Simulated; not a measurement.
**PbO2: how the settings move a single-point run**

Question: which choices in the input matter for PbO2? The cell is built on a prototype (fluorite) and needn't be the phase found in nature.

Computed with an electronic-structure code (reference: DFT, r2SCAN, plane waves, PAW, unless a step's input says otherwise).

6 further runs of the same task are left out: 2 for a known fault of the program, 4 that didn't finish.

**1. The structure to begin with**

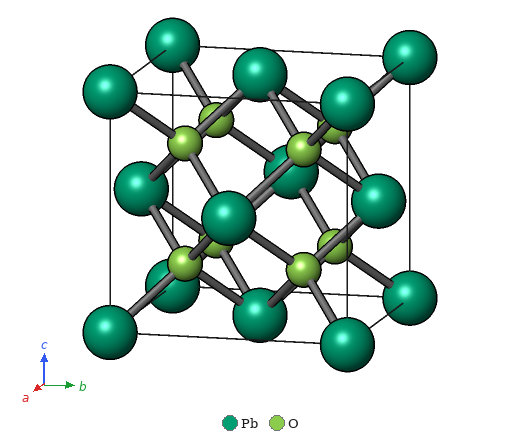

Start, viewed slightly off an axis; lead teal, oxygen green. Atoms on the faces are drawn again on the opposite ones. The cell drawn here is the conventional one.

Coordinates:

```cif
data_structure
_symmetry_space_group_name_H-M 'Fm-3m'
_symmetry_Int_Tables_number 225
_cell_length_a 5.3163
_cell_length_b 5.3163
_cell_length_c 5.3163
_cell_angle_alpha 90.000
_cell_angle_beta 90.000
_cell_angle_gamma 90.000
_cell_volume 150.26
loop_
_atom_site_label
_atom_site_type_symbol
_atom_site_symmetry_multiplicity
_atom_site_Wyckoff_symbol
_atom_site_fract_x
_atom_site_fract_y
_atom_site_fract_z
_atom_site_occupancy
Pb1 Pb 4 a 0.00000 0.00000 0.00000 1
O1 O 8 c 0.25000 0.75000 0.75000 1
```

**2. The reference run**

Input file input.yaml:

```yaml
crystal:
  lattice:
    - [0.0, 2.6581699692, 2.6581699692]
    - [2.6581699692, 0.0, 2.6581699692]
    - [2.6581699692, 2.6581699692, 0.0]
  atoms:
    - { symbol: Pb, position: [0.0, 0.0, 0.0] }
    - { symbol: O, position: [0.25, 0.25, 0.25] }
    - { symbol: O, position: [0.75, 0.75, 0.75] }
kpoints:
  mp_grid: { grid: [6, 6, 6] }
hamiltonian:
  xc: r2scan
scf:
  occupations: { method: fermi_dirac, width: 0.02 }
  n_extra_bands: 4
output:
  forces: true
  stress: true
  eigenvalues: true
```

Started as:

```
dft run input.yaml --threads 4 --pin off --max-ram 3686MiB --backend cpu --events-out ev --progress --plain --runs-dir out
```

The program printed (excerpt; [...] marks lines left out):

```text
Warning: RAYON_NUM_THREADS=4 ignored (pool sized by the plan → 4); use --threads N
scf.n_extra_bands = 4 over 13 filled bands (N_el = 26.0): the run solves 17 bands
[...]
Pseudopotentials: kind: paw
Pseudopotential: Pb, paw, valence charge 14, recommended cutoff 500 eV (meta_gga), Pb.paw
Pseudopotential: O, paw, valence charge 6, recommended cutoff 500 eV (meta_gga), O.paw
Functional definition: r2SCAN
[...]
Crystal: 3 atoms, lattice volume = 37.565 Å³
Basis set: ecut = 500 eV, 941 PW (Γ), exchange–correlation on 120×120×120 points (64 copies of the dense FFT grid, shifted against one another)
Bands: 17, of which v1, the nominal top of the filled ones, is band 13 counted from 1 (12 counted from 0)
Symmetry: 48 space group operations
Space group: Fm-3m (ITA 225), of the structure as read, at distance tolerance 3.3e-5 Å
k-points: 16 of 216
[...]
SCF iter   1: F=—  HF=-13055.311698 eV  |F-HF|=—  |Δ(HF+E_count)|=         —  Δρ=1.24e-2  dr2=4.56e-2  dr2_τ=9.11e-2  ethr=1.77e-3  ⟨swp⟩=6.4  Hψ=1454  notcnv=0
[...]
SCF iter   7: F=-13055.357566 eV  HF=-13055.357566 eV  |F-HF|=1.47e-8  |Δ(HF+E_count)|=   1.70e-8  Δρ=8.10e-6  dr2=2.04e-8  dr2_τ=8.01e-10  ethr=3.85e-10  ⟨swp⟩=4.5  Hψ=857  notcnv=0
[...]
SCF converged after 7 iterations
Free energy (F): -13055.357566 eV
[...]
E sigma→0 (E₀):  -13055.357247 eV
Entropy (-TS):   -0.000638 eV (-0.213 meV/atom)
Fermi energy:    10.159638 eV
[...]
--- Forces (eV/Å), atoms counted from 1 ---
  atom   1  Pb    -0.00000000    -0.00000000     0.00000000
  atom   2  O     -0.00000000     0.00000000    -0.00000000
  atom   3  O     -0.00000000     0.00000000     0.00000000
[...]
--- Stress (GPa, compression-positive) ---
        0.044319      -0.000000      -0.000000
        0.000000       0.044319      -0.000000
        0.000000       0.000000       0.044319
  P = ⅓ Tr σ = 0.0443 GPa (0.443 kbar)
--- Band table (eV; the first three rows and the last of 16) ---
  k-point 0: bands = ["-9.7342", "-6.7001", "-6.1573", "-6.1573", "-6.1573", "-5.8689", "-5.8689", "8.0099", "8.0099", "8.0099", "8.0772", "8.7906", "8.7906", "8.7906", "17.9172", "17.9172", "17.9172"]
[...]
```

Run time: 1.1 s. Hardware: 4 threads of Arm Neoverse V1, shared host; peak memory 0.41 GiB.

**3. Changing settings: dispersion rvv10**

input.yaml: that of step 2 with these lines changed.

```diff
@@ -13,2 +13,3 @@
   xc: r2scan
+  dispersion: rvv10
 scf:
```

Started as:

```
dft run input.yaml --threads 4 --pin off --max-ram 3686MiB --backend cpu --events-out ev --progress --plain --runs-dir out
```

The program printed (excerpt; [...] marks lines left out):

```text
Warning: RAYON_NUM_THREADS=4 ignored (pool sized by the plan → 4); use --threads N
scf.n_extra_bands = 4 over 13 filled bands (N_el = 26.0): the run solves 17 bands
[...]
[... 3 set-up lines as earlier in the session ...]
Functional definition: r2SCAN+rVV10
[...]
Crystal: 3 atoms, lattice volume = 37.565 Å³
Basis set: ecut = 500 eV, 941 PW (Γ), exchange–correlation on 128×128×128 points (64 copies of the dense FFT grid, shifted against one another)
Bands: 17, of which v1, the nominal top of the filled ones, is band 13 counted from 1 (12 counted from 0)
[... 2 set-up lines as earlier in the session ...]
k-points: 16 of 216
[...]
rVV10 density: all electrons in the spheres
[...]
SCF iter   6: F=-13051.642883 eV  HF=-13051.642883 eV  |F-HF|=7.21e-9  |Δ(HF+E_count)|=   9.34e-8  Δρ=9.76e-6  dr2=9.72e-9  dr2_τ=3.22e-9  ethr=3.85e-10  ⟨swp⟩=7.4  Hψ=1410  notcnv=0
[...]
SCF converged after 6 iterations
Free energy (F): -13051.642883 eV
[...]
E sigma→0 (E₀):  -13051.642564 eV
Entropy (-TS):   -0.000638 eV (-0.213 meV/atom)
Fermi energy:    10.143259 eV
[...]
--- Forces (eV/Å), atoms counted from 1 ---
  atom   1  Pb    -0.00000000     0.00000000     0.00000000
  atom   2  O      0.00000000     0.00000000     0.00000000
  atom   3  O      0.00000000     0.00000000     0.00000000
[...]
--- Stress (GPa, compression-positive) ---
       -1.640181      -0.000000       0.000000
       -0.000000      -1.640181      -0.000000
        0.000000       0.000000      -1.640181
  P = ⅓ Tr σ = -1.6402 GPa (-16.402 kbar)
--- Band table (eV; the first three rows and the last of 16) ---
  k-point 0: bands = ["-9.7581", "-6.7147", "-6.1539", "-6.1539", "-6.1539", "-5.8626", "-5.8626", "7.9888", "7.9888", "7.9888", "8.0433", "8.7710", "8.7710", "8.7710", "17.8575", "17.8575", "17.8575"]
[...]
```

It took 1.4 s on 4 threads of Arm Neoverse V1, shared host; peak memory 0.45 GiB.

Changing the dispersion term moves the energy by +1.24 eV/atom, and the pressure goes from 0.0 to -1.6 GPa. Cost: 6 SCF cycles against 7.

**4. Variant: mp_grid.grid [5, 5, 5]**

input.yaml: that of step 2 with these lines changed.

```diff
@@ -10,3 +10,3 @@
 kpoints:
-  mp_grid: { grid: [6, 6, 6] }
+  mp_grid: { grid: [5, 5, 5] }
 hamiltonian:
```

Started as:

```
dft run input.yaml --threads 4 --pin off --max-ram 3686MiB --backend cpu --events-out ev --progress --plain --runs-dir out
```

The program printed (excerpt; [...] marks lines left out):

```text
Warning: RAYON_NUM_THREADS=4 ignored (pool sized by the plan → 4); use --threads N
scf.n_extra_bands = 4 over 13 filled bands (N_el = 26.0): the run solves 17 bands
[...]
[... 4 set-up lines as earlier in the session ...]
[...]
Crystal: 3 atoms, lattice volume = 37.565 Å³
Basis set: ecut = 500 eV, 941 PW (Γ), exchange–correlation on 120×120×120 points (64 copies of the dense FFT grid, shifted against one another)
Bands: 17, of which v1, the nominal top of the filled ones, is band 13 counted from 1 (12 counted from 0)
[... 2 set-up lines as earlier in the session ...]
k-points: 10 of 125
[...]
SCF iter   6: F=-13055.359831 eV  HF=-13055.359831 eV  |F-HF|=5.57e-8  |Δ(HF+E_count)|=   5.11e-8  Δρ=1.90e-5  dr2=9.75e-8  dr2_τ=1.12e-8  ethr=3.85e-10  ⟨swp⟩=7.6  Hψ=874  notcnv=0
[...]
SCF converged after 6 iterations
Free energy (F): -13055.359831 eV
[...]
E sigma→0 (E₀):  -13055.359150 eV
Entropy (-TS):   -0.001363 eV (-0.454 meV/atom)
Fermi energy:    10.011061 eV
[...]
--- Forces (eV/Å), atoms counted from 1 ---
  atom   1  Pb    -0.00000000    -0.00000000     0.00000000
  atom   2  O     -0.00000000     0.00000000     0.00000000
  atom   3  O     -0.00000000     0.00000000    -0.00000000
[...]
--- Stress (GPa, compression-positive) ---
        0.108125       0.000000      -0.000000
        0.000000       0.108125       0.000000
       -0.000000       0.000000       0.108125
  P = ⅓ Tr σ = 0.1081 GPa (1.081 kbar)
--- Band table (eV; the first three rows and the last of 10) ---
  k-point 0: bands = ["-9.7352", "-6.7015", "-6.1556", "-6.1556", "-6.1556", "-5.8670", "-5.8670", "8.0090", "8.0090", "8.0090", "8.0771", "8.7895", "8.7895", "8.7895", "17.9174", "17.9174", "17.9174"]
[...]
```

It took 1 s on 4 threads of Arm Neoverse V1, shared host; peak memory 0.39 GiB.

Changing the k-point mesh moves the energy by -0.8 meV/atom. Sampling errors of the energy have no fixed sign.

**5. Changing settings: occupations.method methfessel_paxton, occupations.width 0.5**

input.yaml: that of step 2 with these lines changed.

```diff
@@ -14,3 +14,3 @@
 scf:
-  occupations: { method: fermi_dirac, width: 0.02 }
+  occupations: { method: methfessel_paxton, width: 0.5 }
   n_extra_bands: 4
```

Started as:

```
dft run input.yaml --threads 4 --pin off --max-ram 3686MiB --backend cpu --events-out ev --progress --plain --runs-dir out
```

The program printed (excerpt; [...] marks lines left out):

```text
Warning: RAYON_NUM_THREADS=4 ignored (pool sized by the plan → 4); use --threads N
scf.n_extra_bands = 4 over 13 filled bands (N_el = 26.0): the run solves 17 bands
[...]
[... 4 set-up lines as earlier in the session ...]
[...]
Crystal: 3 atoms, lattice volume = 37.565 Å³
Basis set: ecut = 500 eV, 941 PW (Γ), exchange–correlation on 120×120×120 points (64 copies of the dense FFT grid, shifted against one another)
Bands: 17, of which v1, the nominal top of the filled ones, is band 13 counted from 1 (12 counted from 0)
[... 2 set-up lines as earlier in the session ...]
k-points: 16 of 216
[...]
Stability not checked: this state was not tested for a lower state beside it, because cold or Methfessel-Paxton smearing, or corrected tetrahedra, fill the levels in a way that the test cannot read (fill_not_monotonic; see scf.lower_state_search)
Free energy (F): -13055.338152 eV
[...]
E sigma→0 (E₀):  -13055.350083 eV
Entropy (-TS):   0.047725 eV (15.908 meV/atom)
Fermi energy:    10.203879 eV
[...]
--- Forces (eV/Å), atoms counted from 1 ---
  atom   1  Pb    -0.00000000     0.00000000     0.00000000
  atom   2  O     -0.00000000     0.00000000     0.00000000
  atom   3  O      0.00000000     0.00000000    -0.00000000
[...]
--- Stress (GPa, compression-positive) ---
       -0.237646       0.000000       0.000000
        0.000000      -0.237646      -0.000000
        0.000000      -0.000000      -0.237646
  P = ⅓ Tr σ = -0.2376 GPa (-2.376 kbar)
--- Band table (eV; the first three rows and the last of 16) ---
  k-point 0: bands = ["-9.7352", "-6.7012", "-6.1604", "-6.1604", "-6.1604", "-5.8720", "-5.8720", "8.0086", "8.0086", "8.0086", "8.0762", "8.7894", "8.7894", "8.7894", "17.9168", "17.9168", "17.9168"]
[...]
```

It took 1.1 s on 4 threads of Arm Neoverse V1, shared host; peak memory 0.41 GiB.

Changing the smearing moves the energy by +2.4 meV/atom (σ→0 values).

**6. Changed: accuracy low**

input.yaml: that of step 2 with these lines changed.

```diff
@@ -20 +20,2 @@
   eigenvalues: true
+accuracy: low
```

Started as:

```
dft run input.yaml --threads 4 --pin off --max-ram 3686MiB --backend cpu --events-out ev --progress --plain --runs-dir out
```

The program printed (excerpt; [...] marks lines left out):

```text
settings of this run that can trade accuracy for cost: accuracy: low. Do not mix this run's numbers with those of runs without the same settings; the input reference describes each key
Warning: RAYON_NUM_THREADS=4 ignored (pool sized by the plan → 4); use --threads N
scf.n_extra_bands = 4 over 13 filled bands (N_el = 26.0): the run solves 17 bands
[...]
[... 4 set-up lines as earlier in the session ...]
[...]
Crystal: 3 atoms, lattice volume = 37.565 Å³
Basis set: ecut = 500 eV, 941 PW (Γ), exchange–correlation on 90×90×90 points (27 copies of the dense FFT grid, shifted against one another)
Bands: 17, of which v1, the nominal top of the filled ones, is band 13 counted from 1 (12 counted from 0)
[... 1 set-up line as earlier in the session ...]
[...]
SCF converged after 7 iterations
Free energy (F): -13055.357578 eV
[...]
E sigma→0 (E₀):  -13055.357259 eV
Entropy (-TS):   -0.000638 eV (-0.213 meV/atom)
Fermi energy:    10.159640 eV
[...]
--- Forces (eV/Å), atoms counted from 1 ---
  atom   1  Pb    -0.00000000     0.00000000     0.00000000
  atom   2  O      0.00000000    -0.00000000     0.00000000
  atom   3  O      0.00000000    -0.00000000    -0.00000000
[...]
--- Stress (GPa, compression-positive) ---
        0.044512      -0.000000       0.000000
        0.000000       0.044512      -0.000000
        0.000000       0.000000       0.044512
  P = ⅓ Tr σ = 0.0445 GPa (0.445 kbar)
--- Band table (eV; the first three rows and the last of 16) ---
  k-point 0: bands = ["-9.7342", "-6.7002", "-6.1573", "-6.1573", "-6.1573", "-5.8689", "-5.8689", "8.0099", "8.0099", "8.0099", "8.0771", "8.7906", "8.7906", "8.7906", "17.9172", "17.9172", "17.9172"]
[...]
settings of this run that can trade accuracy for cost: accuracy: low. Do not mix this run's numbers with those of runs without the same settings; the input reference describes each key
```

Run time: 1.1 s. Hardware: 4 threads of Arm Neoverse V1, shared host; peak memory 0.35 GiB.

Changing the accuracy level leaves the energy as it was (0.0 meV/atom).

**7. Variant: mixing.beta 0.05**

input.yaml: that of step 2 with these lines changed.

```diff
@@ -16,2 +16,4 @@
   n_extra_bands: 4
+  mixing: { beta: 0.05 }
+  max_iter: 79
 output:
```

Started as:

```
dft run input.yaml --threads 4 --pin off --max-ram 3686MiB --backend cpu --events-out ev --progress --plain --runs-dir out
```

The program printed (excerpt; [...] marks lines left out):

```text
Warning: RAYON_NUM_THREADS=4 ignored (pool sized by the plan → 4); use --threads N
scf.n_extra_bands = 4 over 13 filled bands (N_el = 26.0): the run solves 17 bands
[...]
[... 4 set-up lines as earlier in the session ...]
[...]
Crystal: 3 atoms, lattice volume = 37.565 Å³
Basis set: ecut = 500 eV, 941 PW (Γ), exchange–correlation on 120×120×120 points (64 copies of the dense FFT grid, shifted against one another)
Bands: 17, of which v1, the nominal top of the filled ones, is band 13 counted from 1 (12 counted from 0)
[... 2 set-up lines as earlier in the session ...]
k-points: 16 of 216
[...]
SCF iter   9: F=-13055.357566 eV  HF=-13055.357566 eV  |F-HF|=6.84e-10  |Δ(HF+E_count)|=   1.65e-9  Δρ=1.58e-6  dr2=8.86e-10  dr2_τ=1.04e-10  ethr=1.19e-10  ⟨swp⟩=2.8  Hψ=996  notcnv=0
[...]
SCF converged after 9 iterations
Free energy (F): -13055.357566 eV
[...]
E sigma→0 (E₀):  -13055.357247 eV
Entropy (-TS):   -0.000638 eV (-0.213 meV/atom)
Fermi energy:    10.159495 eV
[...]
--- Forces (eV/Å), atoms counted from 1 ---
  atom   1  Pb    -0.00000000     0.00000000     0.00000000
  atom   2  O      0.00000000    -0.00000000    -0.00000000
  atom   3  O     -0.00000000    -0.00000000     0.00000000
[...]
--- Stress (GPa, compression-positive) ---
        0.043688       0.000000       0.000000
        0.000000       0.043688       0.000000
       -0.000000       0.000000       0.043688
  P = ⅓ Tr σ = 0.0437 GPa (0.437 kbar)
--- Band table (eV; the first three rows and the last of 16) ---
  k-point 0: bands = ["-9.7343", "-6.7003", "-6.1574", "-6.1574", "-6.1574", "-5.8690", "-5.8690", "8.0098", "8.0098", "8.0098", "8.0771", "8.7905", "8.7905", "8.7905", "17.9172", "17.9172", "17.9172"]
[...]
```

Wall time 1.2 s (4 threads of Arm Neoverse V1, shared host); peak memory 0.41 GiB.

With the changed mixing the energy agrees within 0.5 meV/atom. Cost: 9 SCF cycles against 7.

**8. A further run, with the input changed**

input.yaml: that of step 2 with these lines changed.

```diff
@@ -16,2 +16,4 @@
   n_extra_bands: 4
+  mixing: { beta: 1.0 }
+  max_iter: 66
 output:
```

Started as:

```
dft run input.yaml --threads 4 --pin off --max-ram 3686MiB --backend cpu --events-out ev --progress --plain --runs-dir out
```

The program printed (excerpt; [...] marks lines left out):

```text
Warning: RAYON_NUM_THREADS=4 ignored (pool sized by the plan → 4); use --threads N
scf.n_extra_bands = 4 over 13 filled bands (N_el = 26.0): the run solves 17 bands
[...]
[... 4 set-up lines as earlier in the session ...]
[...]
Crystal: 3 atoms, lattice volume = 37.565 Å³
Basis set: ecut = 500 eV, 941 PW (Γ), exchange–correlation on 120×120×120 points (64 copies of the dense FFT grid, shifted against one another)
Bands: 17, of which v1, the nominal top of the filled ones, is band 13 counted from 1 (12 counted from 0)
[... 2 set-up lines as earlier in the session ...]
k-points: 16 of 216
[...]
SCF iter   7: F=-13055.357566 eV  HF=-13055.357566 eV  |F-HF|=1.24e-10  |Δ(HF+E_count)|=   2.97e-8  Δρ=1.28e-6  dr2=2.50e-10  dr2_τ=6.90e-11  ethr=3.85e-10  ⟨swp⟩=7.1  Hψ=1337  notcnv=0
[...]
SCF converged after 7 iterations
Free energy (F): -13055.357566 eV
[...]
E sigma→0 (E₀):  -13055.357247 eV
Entropy (-TS):   -0.000638 eV (-0.213 meV/atom)
Fermi energy:    10.159511 eV
[...]
--- Forces (eV/Å), atoms counted from 1 ---
  atom   1  Pb    -0.00000000     0.00000000     0.00000000
  atom   2  O     -0.00000000     0.00000000     0.00000000
  atom   3  O      0.00000000     0.00000000     0.00000000
[...]
--- Stress (GPa, compression-positive) ---
        0.043826       0.000000       0.000000
       -0.000000       0.043826      -0.000000
        0.000000      -0.000000       0.043826
  P = ⅓ Tr σ = 0.0438 GPa (0.438 kbar)
--- Band table (eV; the first three rows and the last of 16) ---
  k-point 0: bands = ["-9.7343", "-6.7003", "-6.1574", "-6.1574", "-6.1574", "-5.8689", "-5.8689", "8.0098", "8.0098", "8.0098", "8.0771", "8.7905", "8.7905", "8.7905", "17.9172", "17.9172", "17.9172"]
[...]
```

Wall time 1.1 s (4 threads of Arm Neoverse V1, shared host); peak memory 0.41 GiB.

**9. Checking the result**

The program finished normally. That alone doesn't make the input a sound one.

Look at the input: scf.mixing.beta is 1.0. What could go wrong: mixing too aggressive. Here it converged all the same; such a setting changes the road, not the converged state.

The way back: delete scf.mixing.beta (the default then holds).

Energy and cycle count are those of the reference, so the change (mixing) left the result and the number of cycles as they were.

**10. All runs together**

```csv
run,ending,energy change,pressure (GPa),gap (eV),force (eV/Å),cycles,time
reference,converged,0,0.0,0.00,0.00,7,1.1 s
1: dispersion rvv10,converged,+1.24 eV/atom (offset of the dispersion model),-1.6,0.00,0.00,6,1.4 s
"2: mp_grid.grid [5, 5, 5]",converged,-0.8 meV/atom,0.1,0.00,0.00,6,1 s
"3: occupations.method methfessel_paxton, occupations.width 0.5",converged,+2.4 meV/atom (σ→0),-0.2,0.00,0.00,7,1.1 s
4: accuracy low,converged,0.0 meV/atom,0.0,0.00,0.00,7,1.1 s
5: mixing.beta 0.05,converged,0.0 meV/atom,0.0,0.00,0.00,9,1.2 s
6: mixing.beta 1.0,converged,0.0 meV/atom,0.0,0.00,0.00,7,1.1 s
```

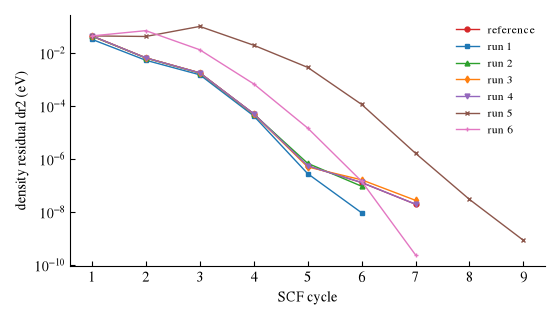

Residual by cycle in the longest SCF loop of each run; runs are numbered as in the table.

**Reading.** Semilocal functionals close small gaps, so the missing gap need not be the real solid's.
